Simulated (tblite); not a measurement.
# Run report: C4H6BF, geometry relaxation

- system: C4H6BF
- method: GFN2-xTB geometry optimisation, gas phase (tblite 0.8.0)

It belongs to a series of runs on one base structure; here: constitutional isomer.

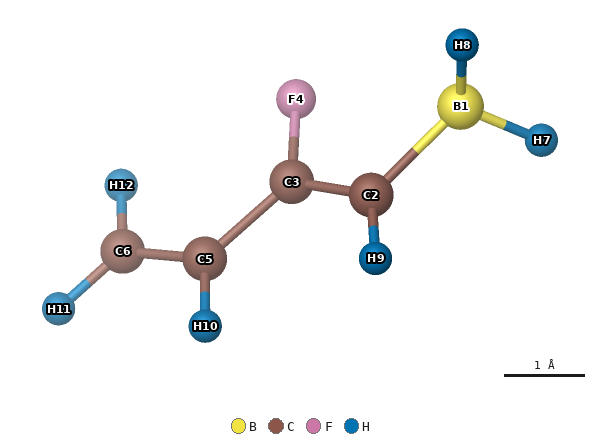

*The structure as given in the input (ball-and-stick view, seen at a tilt; atoms are numbered from 1 in the order of the input).*

Bond lengths as drawn: B–C 1.59 Å, B–H 1.17 to 1.19 Å, C–C 1.33 to 1.47 Å, C–F 1.34 Å and C–H 1.07 to 1.10 Å.

### Input file
```
{"job": {"kind": "relax", "xc": "GFN2-xTB", "basis": "xTB"}, "charge": 0, "multiplicity": 1}
B      2.472400    -0.106400     0.301200
C      1.069000    -0.024400    -0.437700
C      0.021500    -0.011400     0.384000
F      0.253800    -0.044800     1.699100
C     -1.324100     0.058900    -0.191100
C     -2.421600     0.083500     0.563300
H      3.087600     0.908900     0.206700
H      3.024800    -1.139600     0.232200
H      0.993000    -0.000400    -1.504900
H     -1.462300     0.093500    -1.284300
H     -3.413200     0.133500     0.127900
H     -2.299700     0.048000     1.642300
```

The first line tells a small driver script what to run in tblite; the rest is the geometry in Å.

Hardware: 1 CPU thread, shared host.

Launch command:
```bash
OMP_NUM_THREADS=1 python <driver script> task.json out
```

### Log
```
step      E/eV     max force
  0    -476.11172    2.601
  1    -476.31350    1.794
  2    -476.44324    1.202
  3    -476.53273    0.965
  4    -476.58518    0.576
  5    -476.60337    0.391
  6    -476.61234    0.293
  7    -476.61799    0.252
  8    -476.62062    0.145
  9    -476.62300    0.194
 10    -476.62518    0.161
 11    -476.62653    0.088
 12    -476.62732    0.070
 13    -476.62784    0.077
 14    -476.62833    0.075
 15    -476.62866    0.050
 16    -476.62888    0.042
 17    -476.62908    0.053
 18    -476.62931    0.057
 19    -476.62953    0.043
 20    -476.62970    0.044
 21    -476.62983    0.043
 22    -476.62996    0.032
 23    -476.63008    0.026
 24    -476.63014    0.019
 25    -476.63018    0.016
 26    -476.63022    0.021
 27    -476.63031    0.038
 28    -476.63049    0.057
 29    -476.63086    0.075
 30    -476.63151    0.089
 31    -476.63253    0.113
 32    -476.63419    0.139
 33    -476.63732    0.174
 34    -476.64141    0.272
 35    -476.64802    0.337
 36    -476.63129    0.978
 37    -476.65535    0.347
 38    -476.65847    0.173
 39    -476.66532    0.237
 40    -476.67164    0.272
 41    -476.67864    0.234
 42    -476.68789    0.201
 43    -476.69399    0.211
 44    -476.69824    0.239
 45    -476.70241    0.231
 46    -476.70616    0.188
 47    -476.70949    0.184
 48    -476.71253    0.157
 49    -476.71637    0.181
 50    -476.71978    0.246
 51    -476.72225    0.191
 52    -476.72564    0.199
 53    -476.72964    0.187
 54    -476.73509    0.296
 55    -476.74094    0.326
 56    -476.74828    0.256
 57    -476.75488    0.225
 58    -476.75537    0.478
 59    -476.76204    0.153
 60    -476.76375    0.099
 61    -476.76557    0.073
 62    -476.76630    0.086
 63    -476.76684    0.070
 64    -476.76721    0.057
 65    -476.76761    0.047
 66    -476.76800    0.038
 67    -476.76832    0.036
 68    -476.76851    0.046
 69    -476.76867    0.046
 70    -476.76892    0.040
 71    -476.76929    0.053
 72    -476.76970    0.045
 73    -476.77003    0.055
 74    -476.77031    0.048
 75    -476.77069    0.049
 76    -476.77132    0.057
 77    -476.77210    0.067
 78    -476.77286    0.102
 79    -476.77363    0.114
 80    -476.77452    0.098
 81    -476.77539    0.062
 82    -476.77586    0.036
 83    -476.77595    0.035
 84    -476.77607    0.023
 85    -476.77611    0.023
 86    -476.77618    0.027
 87    -476.77624    0.026
 88    -476.77633    0.026
 89    -476.77644    0.026
 90    -476.77658    0.024
 91    -476.77670    0.030
 92    -476.77680    0.032
 93    -476.77689    0.029
 94    -476.77702    0.022
 95    -476.77714    0.020
 96    -476.77722    0.021
 97    -476.77725    0.024
 98    -476.77729    0.021
 99    -476.77736    0.016
100    -476.77744    0.021
101    -476.77751    0.024
102    -476.77755    0.018
103    -476.77757    0.010
104    -476.77757    0.005
```

### Trajectory as extended XYZ (Å, eV, eV/Å), 9 of the 105 frames kept, from step=0 to step=104
```
12
Properties=species:S:1:pos:R:3:forces:R:3 step=0 energy=-476.11172
B     2.4724   -0.1064    0.3012    0.3670   0.4350  -2.3700
C     1.0690   -0.0244   -0.4377    1.3950  -0.2650   1.5360
C     0.0215   -0.0114    0.3840   -0.7970   0.1440  -2.4720
F     0.2538   -0.0448    1.6991   -0.5130  -0.0150   0.5960
C    -1.3241    0.0589   -0.1911   -0.6940   0.0240   0.4840
C    -2.4216    0.0835    0.5633    0.0980  -0.0210   0.1720
H     3.0876    0.9089    0.2067   -0.1080  -0.3840   0.7030
H     3.0248   -1.1396    0.2322   -0.0630   0.0880   0.6420
H     0.9930   -0.0004   -1.5049   -0.1880   0.0270  -0.0650
H    -1.4623    0.0935   -1.2843    0.6410  -0.0450   0.7090
H    -3.4132    0.1335    0.1279    0.2370  -0.0150   0.3020
H    -2.2997    0.0480    1.6423   -0.3750   0.0270  -0.2360
12
Properties=species:S:1:pos:R:3:forces:R:3 step=13 energy=-476.62784
B     2.5683   -0.0966    0.1059    0.0260   0.0090  -0.0180
C     1.1184   -0.0346   -0.4243    0.0050  -0.0030   0.0410
C     0.0036   -0.0093    0.3087   -0.0220   0.0010  -0.0240
F     0.1137   -0.0436    1.6637    0.0090  -0.0070   0.0760
C    -1.3549    0.0591   -0.1840   -0.0480   0.0030  -0.0190
C    -2.4344    0.0826    0.5900   -0.0380  -0.0020   0.0160
H     3.1640    0.8930    0.2850    0.0210   0.0130  -0.0150
H     3.0780   -1.1280    0.3108    0.0050  -0.0190   0.0020
H     0.9701    0.0004   -1.4964    0.0410   0.0060  -0.0110
H    -1.4360    0.0919   -1.2608   -0.0340  -0.0020  -0.0280
H    -3.4260    0.1329    0.1757   -0.0040   0.0030  -0.0150
H    -2.3635    0.0513    1.6644    0.0380  -0.0010  -0.0050
12
Properties=species:S:1:pos:R:3:forces:R:3 step=26 energy=-476.63022
B     2.5763   -0.0955    0.1091   -0.0090  -0.0020  -0.0080
C     1.1206   -0.0311   -0.4070   -0.0040   0.0020  -0.0060
C    -0.0060   -0.0110    0.3085    0.0100  -0.0030   0.0180
F     0.0915   -0.0492    1.6674    0.0010  -0.0060  -0.0070
C    -1.3645    0.0579   -0.1912    0.0170   0.0000   0.0060
C    -2.4396    0.0822    0.5895    0.0010   0.0000  -0.0110
H     3.1843    0.8922    0.2592    0.0080  -0.0030  -0.0120
H     3.0828   -1.1301    0.3095   -0.0020   0.0030   0.0140
H     0.9958    0.0097   -1.4832   -0.0100   0.0110   0.0090
H    -1.4508    0.0894   -1.2684   -0.0010  -0.0010   0.0080
H    -3.4335    0.1337    0.1822   -0.0170   0.0000  -0.0090
H    -2.3555    0.0511    1.6628    0.0060   0.0010  -0.0010
12
Properties=species:S:1:pos:R:3:forces:R:3 step=39 energy=-476.66532
B     2.6016   -0.0919    0.0786   -0.1570  -0.0410   0.0110
C     1.1255    0.0452   -0.3212   -0.0860   0.0290  -0.0650
C    -0.0094   -0.0659    0.3820   -0.0700  -0.0080  -0.0230
F     0.0327   -0.2391    1.7249    0.0300  -0.0580  -0.0430
C    -1.3434    0.0354   -0.1838   -0.0090   0.0370   0.0520
C    -2.4505    0.0793    0.5508    0.0020  -0.0580   0.0570
H     3.3365    0.7673   -0.2061    0.0970   0.0270  -0.0370
H     2.9895   -1.0715    0.5822    0.0100   0.0370   0.1110
H     0.9203    0.2969   -1.3545    0.1820   0.0100  -0.1520
H    -1.3749    0.0635   -1.2663   -0.0270   0.0030   0.0940
H    -3.4395    0.1168    0.1265    0.0800   0.0380  -0.0510
H    -2.3873    0.0635    1.6257   -0.0520  -0.0150   0.0470
12
Properties=species:S:1:pos:R:3:forces:R:3 step=52 energy=-476.72564
B     2.5863   -0.0666    0.0810    0.0400  -0.0710   0.0140
C     1.1287    0.1083   -0.3735    0.0820   0.0240  -0.0410
C     0.0140   -0.1042    0.3524    0.0010   0.0400  -0.0640
F     0.1290   -0.4470    1.6505   -0.1250  -0.0010   0.0520
C    -1.3421    0.0352   -0.1444   -0.0490  -0.0270  -0.0210
C    -2.4619    0.0640    0.5752    0.0050  -0.0410   0.0210
H     3.4333    0.5250   -0.4704   -0.0480   0.0060   0.0060
H     2.8702   -0.8263    0.9236   -0.0600   0.0550   0.0400
H     0.9532    0.4523   -1.3860   -0.0830  -0.0310   0.0040
H    -1.3980    0.1038   -1.2226    0.0020   0.0570  -0.0100
H    -3.4269    0.1447    0.1027    0.0450   0.0240  -0.0470
H    -2.4845    0.0101    1.6500    0.1910  -0.0350   0.0440
12
Properties=species:S:1:pos:R:3:forces:R:3 step=65 energy=-476.76761
B     2.5589   -0.0587    0.1207    0.0080  -0.0260   0.0020
C     1.1325    0.0894   -0.4303   -0.0120   0.0200   0.0230
C     0.0032   -0.1232    0.2730    0.0040   0.0180   0.0280
F     0.0803   -0.5099    1.5635    0.0080   0.0130  -0.0250
C    -1.3531    0.0631   -0.2026    0.0270  -0.0130   0.0000
C    -2.4158    0.0375    0.5974    0.0050  -0.0140  -0.0180
H     3.4563    0.3533   -0.5056    0.0070  -0.0100   0.0020
H     2.7451   -0.5758    1.1532   -0.0130   0.0280  -0.0350
H     0.9656    0.4297   -1.4448    0.0090  -0.0300  -0.0050
H    -1.4490    0.2360   -1.2653    0.0000   0.0270   0.0210
H    -3.4132    0.1834    0.2229   -0.0180   0.0010  -0.0060
H    -2.3096   -0.1256    1.6568   -0.0260  -0.0150   0.0130
12
Properties=species:S:1:pos:R:3:forces:R:3 step=78 energy=-476.77286
B     2.5612   -0.0574    0.1118    0.0120  -0.0350   0.0090
C     1.1313    0.0929   -0.4301    0.0210  -0.0580  -0.0170
C     0.0069   -0.1032    0.2871    0.0100   0.0610   0.0200
F     0.0892   -0.4717    1.5811    0.0050   0.0120  -0.0080
C    -1.3474    0.0912   -0.1866    0.0090   0.0290  -0.0080
C    -2.4228    0.0156    0.5934    0.0090  -0.1000  -0.0200
H     3.4715    0.2613   -0.5514   -0.0420  -0.0070   0.0070
H     2.7338   -0.4916    1.1832    0.0170   0.0200  -0.0110
H     0.9573    0.3849   -1.4587    0.0070   0.0310   0.0260
H    -1.4284    0.3339   -1.2363   -0.0270  -0.0010  -0.0090
H    -3.4143    0.1688    0.2047   -0.0040   0.0240   0.0200
H    -2.3372   -0.2255    1.6405   -0.0190   0.0230  -0.0080
12
Properties=species:S:1:pos:R:3:forces:R:3 step=91 energy=-476.77670
B     2.5664   -0.0763    0.1079   -0.0010   0.0000  -0.0030
C     1.1341    0.0902   -0.4221   -0.0010   0.0230  -0.0010
C     0.0073   -0.0647    0.3013   -0.0040   0.0130   0.0080
F     0.0865   -0.4164    1.6000   -0.0030  -0.0060  -0.0050
C    -1.3463    0.1274   -0.1775    0.0010   0.0230   0.0080
C    -2.4294   -0.0239    0.5809    0.0000   0.0100   0.0040
H     3.4654    0.1622   -0.6008    0.0060  -0.0110   0.0040
H     2.7556   -0.4259    1.2062   -0.0070  -0.0020  -0.0030
H     0.9631    0.3778   -1.4520   -0.0030  -0.0040  -0.0010
H    -1.4269    0.4219   -1.2142    0.0030  -0.0290  -0.0070
H    -3.4201    0.1312    0.1902    0.0050   0.0000   0.0020
H    -2.3546   -0.3041    1.6187    0.0040  -0.0180  -0.0050
12
Properties=species:S:1:pos:R:3:forces:R:3 step=104 energy=-476.77757
B     2.5642   -0.0806    0.1074    0.0020   0.0000   0.0030
C     1.1347    0.1168   -0.4196    0.0020  -0.0020   0.0010
C     0.0082   -0.0439    0.3030    0.0010  -0.0020  -0.0020
F     0.0878   -0.4057    1.5987    0.0010   0.0000   0.0010
C    -1.3464    0.1369   -0.1766    0.0000   0.0030  -0.0010
C    -2.4276   -0.0348    0.5801   -0.0010  -0.0050  -0.0010
H     3.4691    0.0973   -0.6114   -0.0010  -0.0010   0.0000
H     2.7444   -0.4052    1.2149    0.0000   0.0010  -0.0020
H     0.9642    0.4087   -1.4483   -0.0010   0.0010   0.0000
H    -1.4290    0.4275   -1.2141   -0.0010   0.0000   0.0000
H    -3.4202    0.1075    0.1901   -0.0020   0.0020  -0.0010
H    -2.3480   -0.3252    1.6146   -0.0010   0.0010   0.0020
```

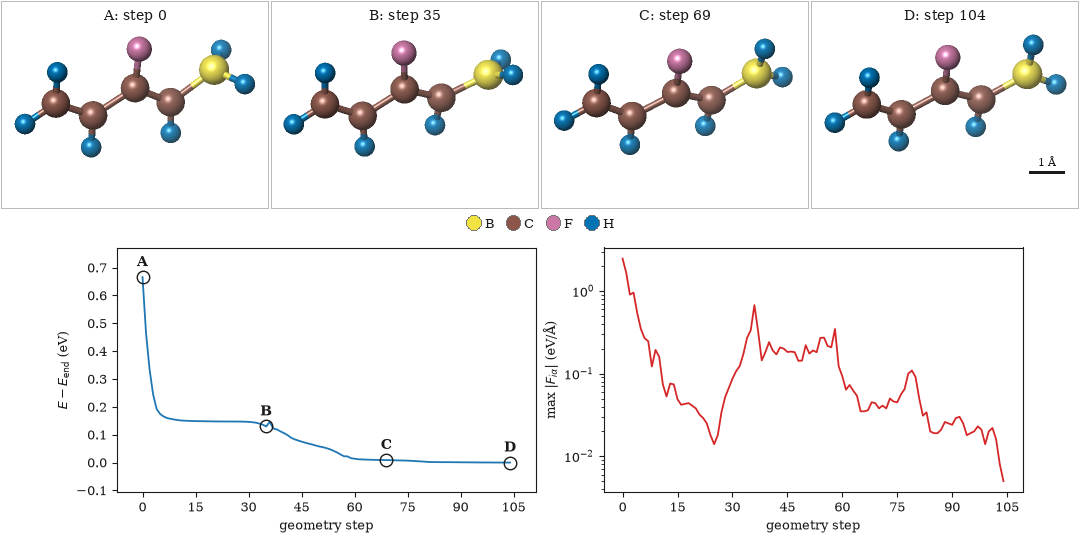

*Frames of the relaxation (ball-and-stick view, seen at a tilt) above the curves, on which the letters mark them (steps are counted from 0).*

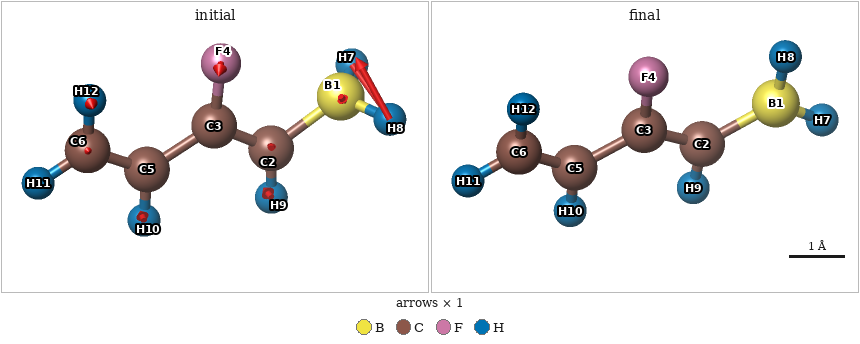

*Before (left) and after (right) the relaxation, at one scale (ball-and-stick view, seen at a tilt). The red arrows give the displacements, at true length.*

H8 moves most after the best rigid fit: 1.31 Å. Largest moves by element: H 1.31 Å, F 0.33 Å, B 0.22 Å, C 0.13 Å. Distances before and after: B1–C2 1.588 → 1.536 Å, C5–H10 1.102 → 1.081 Å, B1–H7 1.191 → 1.169 Å, C3–C5 1.465 → 1.448 Å. Among the angles that change: B1–C2–C3 114.1° → 125.3°, C3–C2–H9 124.0° → 114.2°, F4–C3–C5 123.2° → 114.0°. After 104 geometry steps the energy has fallen by 0.666 eV. Largest force component: 2.5 eV/Å at the start, 0.005 eV/Å at the end. (Atoms are counted from 1 in the order of the input.)

### Results in brief

```tsv
quantity	value
outcome	converged
total energy	−476.7776 eV
peak memory	0.18 GiB
```

The GFN2-xTB geometry optimisation behind this (12 atoms in its input) took 0.35 s of wall time on one thread of Arm Neoverse V2. The machine was shared, so the time is rough.
